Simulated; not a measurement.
# Al2P2H: 8 runs along one coordinate

System: Al2P2H (slab, 10 atoms in the cell).
Method: DFT PBE+D3(BJ), scalar-relativistic, plane waves, PAW, PAW set soft_1, no spin polarisation.

The 8 runs differ only in the geometry, by a shift of atoms along one path in a fixed cell. The shift s is measured from run 5: H9 moves along the Cartesian direction (0.00, 0.00, 1.00), and H10 with it in fixed proportion.

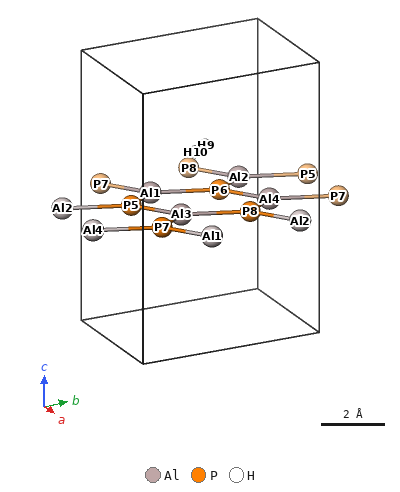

Figure 1. The structure of run 5 (ball-and-stick view of the cell of the calculation, with the vacuum cut short, seen slightly off an axis; neighbours outside the cell are drawn fainter; atoms are numbered from 1 in the order of the input).

## Input of run 5
```yaml
crystal:
  lattice:
    - [7.8526127485, -1.0e-10, 0.0]
    - [-3.9263063742, 6.8005621263, 0.0]
    - [0.0, 0.0, 18.0087552353]
  atoms:
    - { symbol: Al, position: [0.1666666667, 0.3333333333, 0.2226003509] }
    - { symbol: Al, position: [0.1666666667, 0.8333333333, 0.2226003509] }
    - { symbol: Al, position: [0.6666666667, 0.3333333333, 0.2226003509] }
    - { symbol: Al, position: [0.6666666667, 0.8333333333, 0.2226003509] }
    - { symbol: P, position: [0.3333333333, 0.1666666667, 0.2221141854] }
    - { symbol: P, position: [0.3333333333, 0.6666666667, 0.2221141854] }
    - { symbol: P, position: [0.8333333333, 0.1666666667, 0.2221141854] }
    - { symbol: P, position: [0.8333333333, 0.6666666667, 0.2221141854] }
    - { symbol: H, position: [0.4565844713, 0.5434155287, 0.3186647361] }
    - { symbol: H, position: [0.5434155287, 0.4565844713, 0.3186647361] }
basis:
  ecutwfc: 420
kpoints:
  mp_grid: { grid: [6, 6, 1] }
hamiltonian:
  xc: pbe
  pseudopotentials: { kind: paw, paw: { folder: soft_1 } }
  dispersion: d3bj
scf:
  occupations: { method: gaussian, width: 0.05 }
output:
  forces: true
  eigenvalues: true
efield:
  axis: 3
  dipole_correction: true
  ramp_width: 0.04
```

Command:
```bash
dft run input.yaml --threads 1 --pin off --max-ram 3072MiB --backend cpu --events-out ev --progress --plain --runs-dir out
```

Run 4 differs from it as follows:
```diff
-    - { symbol: H, position: [0.4565844713, 0.5434155287, 0.3186647361] }
-    - { symbol: H, position: [0.5434155287, 0.4565844713, 0.3186647361] }
+    - { symbol: H, position: [0.4565844713, 0.5434155287, 0.3008956013] }
+    - { symbol: H, position: [0.5434155287, 0.4565844713, 0.3008956013] }
```

## Results, with one run withheld

```csv
run,shift s of H9 (Å),"free energy per atom, from the lowest run given (meV)",gap on the mesh (eV),force along the path (eV/Å)
1,−1.2800,132.62,0.96,1.033
2,−0.9600,96.66,1.16,1.147
3,−0.6400,60.34,1.50,1.088
4,−0.3200,?,?,?
5,0.0000,14.93,2.16,0.410
6,0.8700,0.00,2.31,0.009
7,1.2700,0.94,2.33,−0.046
8,1.8700,4.26,2.35,−0.055
```

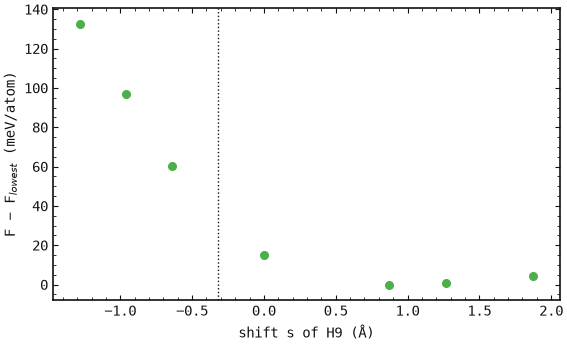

Figure 2. Free energy per atom of the runs given; the dotted line marks run 4.

What should run 4 give?

A cubic polynomial in the coordinate, fitted to the 7 runs given, misses them by at most 3.92 meV per atom. With x = s − 0.1614, it reads F = 11.894 − 34.421 x + 27.325 x² − 5.5936 x³ (meV per atom). At run 4 it gives 35.42 meV per atom, and the run itself gives 32.16. The slope of the fit gives a force −dF/ds of 0.646 eV/Å along the path (summed over the atoms that move), and the printed forces give 0.683 eV/Å. The fit has its minimum at s = 1.0150 Å. So low a polynomial doesn't follow these energies more closely. The gap on the mesh goes, without turning, from 0.96 eV in run 1 to 2.35 eV in run 8; run 4 has 1.88 eV. These are gaps of this functional on this mesh, which can miss the band edges; they aren't the measured gap.

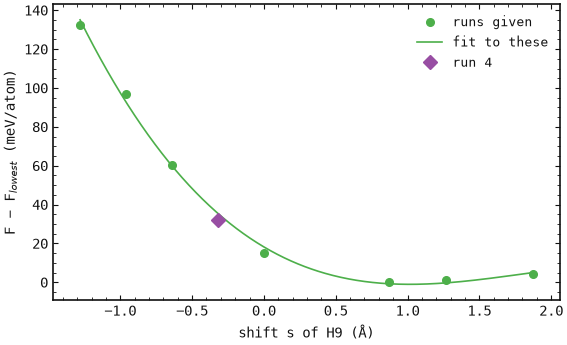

Figure 3. The fit and the withheld run.

## Output, shortened to warnings, some set-up lines, iterations and results (run 4)
```
Basis set: ecut = 420 eV, 18739 PW (Γ), exchange–correlation on 108×108×250 points (8 copies of the dense FFT grid, shifted against one another)
Symmetry: 2 space group operations
k-points: 13 of 36 (time reversal used)
[...]
SCF iter   1: F=—  HF=-5207.417049 eV  |F-HF|=—  |Δ(HF+E_count)|=         —  Δρ=2.31e-2  dr2=9.04e0  ethr=3.10e-3  p=0.000 e·Å  D=6.13e-7 V/Å  ΔV_dip=-0.00 eV  …
SCF iter   2: F=—  HF=-5204.815177 eV  |F-HF|=—  |Δ(HF+E_count)|=    2.60e0  Δρ=9.20e-3  dr2=7.50e-1  ethr=3.10e-3  p=-0.049 e·Å  D=-9.31e-3 V/Å  ΔV_dip=0.17 eV  …
SCF iter   3: F=—  HF=-5204.658839 eV  |F-HF|=—  |Δ(HF+E_count)|=   1.56e-1  Δρ=3.27e-3  dr2=1.06e-1  ethr=2.21e-3  p=-0.017 e·Å  D=-3.19e-3 V/Å  ΔV_dip=0.06 eV  …
SCF iter   4: F=—  HF=-5204.651445 eV  |F-HF|=—  |Δ(HF+E_count)|=   7.39e-3  Δρ=6.76e-4  dr2=1.22e-2  ethr=3.13e-4  p=-0.016 e·Å  D=-2.93e-3 V/Å  ΔV_dip=0.05 eV  …
SCF iter   5: F=—  HF=-5204.649535 eV  |F-HF|=—  |Δ(HF+E_count)|=   1.91e-3  Δρ=2.54e-4  dr2=9.34e-4  ethr=3.58e-5  p=-0.007 e·Å  D=-1.23e-3 V/Å  ΔV_dip=0.02 eV  …
SCF iter   6: F=—  HF=-5204.649760 eV  |F-HF|=—  |Δ(HF+E_count)|=   2.25e-4  Δρ=6.85e-5  dr2=8.45e-5  ethr=2.75e-6  p=-0.010 e·Å  D=-1.91e-3 V/Å  ΔV_dip=0.03 eV  …
SCF iter   7: F=—  HF=-5204.649610 eV  |F-HF|=—  |Δ(HF+E_count)|=   1.51e-4  Δρ=2.27e-5  dr2=1.26e-5  ethr=2.49e-7  p=-0.007 e·Å  D=-1.36e-3 V/Å  ΔV_dip=0.02 eV  …
SCF iter   8: F=—  HF=-5204.649612 eV  |F-HF|=—  |Δ(HF+E_count)|=   2.10e-6  Δρ=9.44e-6  dr2=7.06e-7  ethr=3.71e-8  p=-0.008 e·Å  D=-1.51e-3 V/Å  ΔV_dip=0.03 eV  …
SCF iter   9: F=-5204.649613 eV  HF=-5204.649613 eV  |F-HF|=3.96e-9  |Δ(HF+E_count)|=   1.09e-6  Δρ=2.01e-6  dr2=6.38e-8  ethr=2.94e-10  p=-0.008 e·Å  D=-1.51e-3 V/Å  …
SCF 1 converged in 9 iterations: F = -5204.649613 eV  dr2 = 6.38e-8
SCF converged after 9 iterations
Free energy (F): -5204.649613 eV
Harris-Foulkes:  -5204.649613 eV  (|F-HF|=3.96e-9)
Internal energy: -5204.649613 eV  (E = F + TS)
E sigma→0 (E₀):  -5204.649613 eV
Fermi energy:    -2.418207 eV
Dipole field:    D = -0.001527 V/Å  (p = -0.008114 e·Å, saw-weighted, corrected)
Work function:   Φ+ = 4.2605 eV   Φ− = 4.2330 eV
Levels:          The Fermi level and band energies are counted from a zero that moves with the ramp; work functions are not
--- Per-component energies (eV) ---
  E_band       = -264.057493
  E_kinetic    = 385.193449
  E_local      = -4780.781158  (includes V_loc(G=0)·N_el)
  E_nonlocal   = 172.523552
  E_hartree    = 2190.905554
  E_xc         = -455.031332
  E_vxc        = -376.299570  (∫ρ·V_xc dr)
  E_paw        = -4112.053303  (= ΣΔE_a)
  E_vpaw       = -46.471095  (= ΣTr[D̂ρ^β])
  E_aug_tail   = -0.001594  (compensation charges beyond the density's cutoff)
  E_efield     = 0.000006  (sawtooth field / dipole correction)
  E_vefield    = -0.032318  (∫n·V_field dr)
  E_ewald      = 1395.783428
  E_disp       = -1.188215  (pairwise vdW)
  E_smearing   = -0.000000  (= −TS)
  E_closure    = -0.000000  (closes the sum)
  Σ components = -5204.649613   (vs F -5204.649613, Δ=0.00e0)
--- Forces (eV/Å), atoms counted from 1 ---
  atom   1  Al     0.03900731    -0.18607097    -0.00242827
  atom   2  Al    -0.28882523     0.16675332    -0.26133578
  atom   3  Al    -0.06003752     0.03466268     0.02929173
  atom   4  Al     0.18064584     0.05925416    -0.00242827
  atom   5  P      0.04018639    -0.49314819    -0.20468527
  atom   6  P      0.00313933    -0.00181249    -0.01931241
  atom   7  P      0.00630387    -0.00363954    -0.01692181
  atom   8  P      0.44717206     0.21177166    -0.20468527
  atom   9  H      2.66002289    -1.53576493     0.27063787
  atom  10  H     -3.02768259     1.74803336     0.41194189
  max |Σ_I F_I| component: 7.44e-5 eV/Å
```

Cost: 8 timed runs behind this (PBE+D3(BJ) single point; inputs of 10 atoms) took 19 to 23 s of wall time each (median 21 s), on one thread of Intel Xeon 6975P-C (Granite Rapids). The hosts were shared with other jobs. The program was a development build.
